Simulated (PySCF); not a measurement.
**RPA@PBE/STO-6G run of O2Se (selenium dioxide)**

What is the vertical singlet–triplet gap of O2Se (selenium dioxide) at RPA@PBE/STO-6G? Input form: a Python script.

The calculation is run with PySCF 2.14.0.

## (1) The system as given

O2Se has 3 atoms, charge 0, and is taken as a singlet. SMILES: `O=[Se]=O`. The shape comes from GFN2-xTB, which is rough for such elements, and wasn't checked as a minimum.

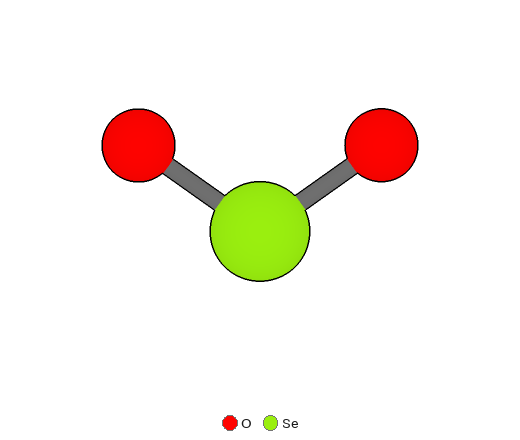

The structure, seen from a chosen angle (oxygen red, selenium green).

## (2) The energy at RPA@PBE/STO-6G

The input, run.py:

```python
# selenium dioxide
from pyscf import gto, dft
from pyscf.gw.rpa import RPA

mol = gto.Mole()
mol.atom = '''
O      0.852361    -2.324401     0.191618
Se    -1.011797    -0.132942    -0.512456
O      0.159436     2.457362     0.320838
'''
mol.verbose = 3
mol.spin = 0
mol.unit = 'bohr'
mol.charge = 0
mol.basis = 'sto-6g'
mol.max_memory = 1860
mol.build()

myscf = dft.RKS(mol)
myscf.xc = 'pbe'
myscf.grids.level = 5
myscf.conv_tol = 1e-10
myscf.kernel()
if not myscf.converged:
    myscf = myscf.newton().run(myscf.mo_coeff, myscf.mo_occ)

rpa = RPA(myscf, frozen=11)
rpa.kernel()
e_exx = myscf.to_hf().energy_tot(myscf.make_rdm1())
e_tot = e_exx + rpa.e_corr
print(f'total energy: {e_tot:.8f} hartree')
```

Run with:

```console
OMP_NUM_THREADS=1 python run.py
```

The log of the run:

```text
converged SCF energy = -2538.14353391818

WARN: Even tempered Gaussians are generated as DF auxbasis for  Se O

E(RPA) = -2536.82458588893  E_corr = -0.337216428911921  E_hf = -2536.48736946002
total energy: -2536.82601557 hartree
```

Run time: 3.9 s. Hardware: 1 thread of Arm Neoverse V2, shared host; peak memory 0.23 GiB.

## (3) The triplet at the same level

The input, job.py:

```python
from pyscf import gto, dft
from pyscf.gw.urpa import URPA

mol = gto.M(
    atom=[
    ('O', (0.451050, -1.230020, 0.101400)),
    ('Se', (-0.535420, -0.070350, -0.271180)),
    ('O', (0.084370, 1.300380, 0.169780)),
],
    charge=0,
    spin=2,
    verbose=3,
    basis='sto-6g',
    max_memory=1860,
)

mf = dft.UKS(mol, xc='pbe')
mf.conv_tol = 1e-10
mf.grids.level = 5
mf.kernel()
if not mf.converged:
    mf = mf.newton().run(mf.mo_coeff, mf.mo_occ)

rpa = URPA(mf, frozen=11)
rpa.kernel()
e_exx = mf.to_hf().energy_tot(mf.make_rdm1())
etot = e_exx + rpa.e_corr
print('E(%s) = %.9f' % ('PBE', etot))
```

Run with:

```console
OMP_NUM_THREADS=1 python job.py
```

The log of the run:

```text
WARN: HOMO -0.357393087714017 >= LUMO -0.479174175066115

WARN: HOMO 0.0316001327051895 >= LUMO -0.00147345006681721

WARN: HOMO -0.0295030098595852 >= LUMO -0.0854319999188906

WARN: HOMO -0.0293680852247889 >= LUMO -0.0817698572252147

WARN: HOMO -0.0318322650461932 >= LUMO -0.085336320260045

WARN: HOMO -0.0318905216801505 >= LUMO -0.0854461699058326

WARN: HOMO -0.0319390429012913 >= LUMO -0.0854382976315788

WARN: HOMO -0.0319299095081239 >= LUMO -0.0854172264830021

WARN: HOMO -0.0319303040348254 >= LUMO -0.0854177029403514

WARN: HOMO -0.0319303137995094 >= LUMO -0.0854177015809116

WARN: HOMO -0.031930335515453 >= LUMO -0.0854177246120902

converged SCF energy = -2538.08096584411  <S^2> = 2.0052404  2S+1 = 3.0034916

WARN: Even tempered Gaussians are generated as DF auxbasis for  O Se

E(URPA) = -2536.76943912984  E_corr = -0.278721249305546  E_hf = -2536.49071788054
E(PBE) = -2536.770987896
```

Wall time 6 s (1 thread of Arm Neoverse V2, shared host); peak memory 0.24 GiB.

## (4) Results

At RPA@PBE/STO-6G, 11 core orbitals frozen:

```
                                                            quantity           value
                                               singlet: total energy  -2536.82602 Eh
                      singlet: dipole moment (PBE Kohn–Sham density)          1.41 D
                       singlet: HOMO energy (PBE Kohn–Sham orbitals)        -2.40 eV
                       singlet: LUMO energy (PBE Kohn–Sham orbitals)        -0.46 eV
                     singlet: HOMO–LUMO gap (PBE Kohn–Sham orbitals)         1.94 eV
                           singlet: RPA correlation energy (valence)      -337.2 mEh
                                               triplet: total energy  -2536.77099 Eh
                      triplet: dipole moment (PBE Kohn–Sham density)          0.95 D
triplet: HOMO energy (PBE Kohn–Sham orbitals) (highest over α and β)        -0.87 eV
                           triplet: RPA correlation energy (valence)      -278.7 mEh
                                                       triplet: ⟨S²⟩           2.005
                    vertical energy of the triplet above the singlet        1.497 eV
```

**Reading.** At this shape the triplet lies 1.50 eV (35 kcal/mol) above the singlet. Mulliken charges (singlet) of the mean-field density run from -0.35 on O1 to +0.71 on Se2.
